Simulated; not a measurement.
# Atoms in Zn₂SeS

Zn₂SeS, tetragonal, space group P4̄m2 (No. 115), with a = 3.910 Å and c = 5.524 Å. Cell and atoms were relaxed with r²SCAN.

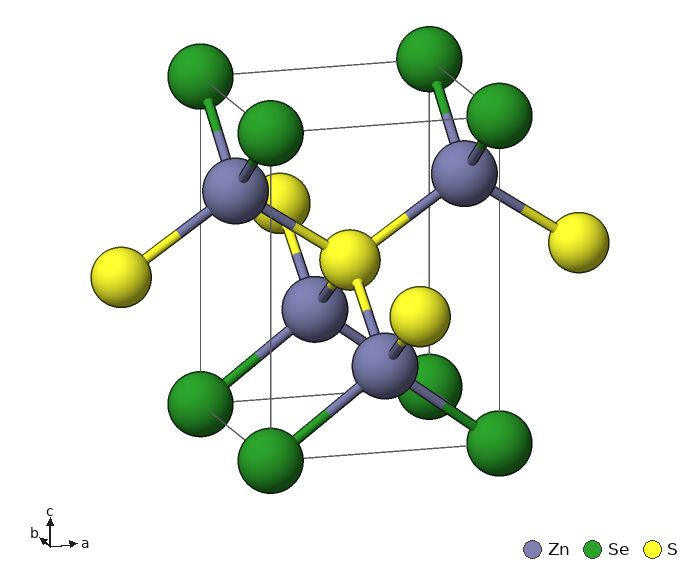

The frame is the conventional cell. Atoms beyond the cell are drawn where they complete the neighbours of those inside.

Each Zn has two Se and two S neighbours, 2.35–2.44 Å away, at the corners of a tetrahedron. Each Se is bound to four Zn. Each S is bound to four Zn. The bonds link all atoms into one three-dimensional net.

The conventional cell holds 1 formula unit in 84.5 Å³, which makes a density of 4.75 g/cm³. This arrangement was built for the calculation; it isn't taken from a measured crystal.

Measured cost: 30 s on 4 threads of Intel Xeon at 2.50GHz (Skylake/Cascade Lake), shared host (cell relaxation, r2SCAN, Zn2SeS, 4 atoms, k-mesh 6×6×4, cutoff 500 eV).
